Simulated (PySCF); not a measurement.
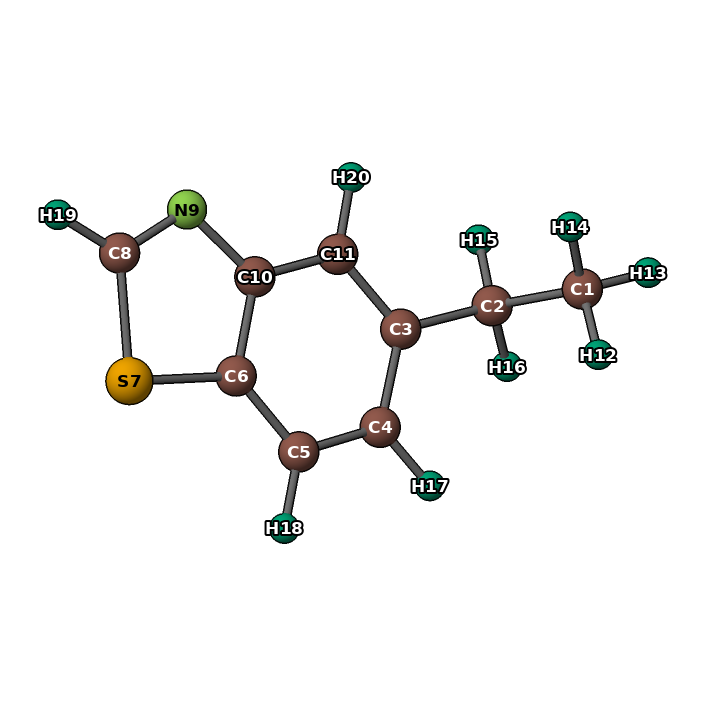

The questions are on isotropic NMR shieldings of the H atoms. The geometry was computed by an optimisation with PBE0-D3(BJ)/def2-SVP. No frequency run is at hand to confirm it as a minimum. Level of theory: GIAO PBE0/pcSseg-1 NMR shielding, non-relativistic, IEF-PCM dimethylsulfoxide (PySCF 2.14.0).

Which H atom is the most shielded (lowest chemical shift)?

Answer. H14 (30.12 ppm).

Which H atom is the least shielded (highest chemical shift)?

Answer. H19 (22.42 ppm).

How wide is the range of H shifts?

Answer. 7.70 ppm.

List the isotropic NMR shieldings of the H atoms.

| atom | σ (ppm) |
| --- | --- |
| H12 | 30.08 |
| H13 | 29.76 |
| H14 | 30.12 |
| H15 | 28.48 |
| H16 | 28.46 |
| H17 | 23.50 |
| H18 | 22.90 |
| H19 | 22.42 |
| H20 | 22.93 |

Time and hardware: the PBE0/pcSseg-1 NMR shielding run behind this (20 atoms in its input) took 74 s of wall time on one thread (processor not recorded).
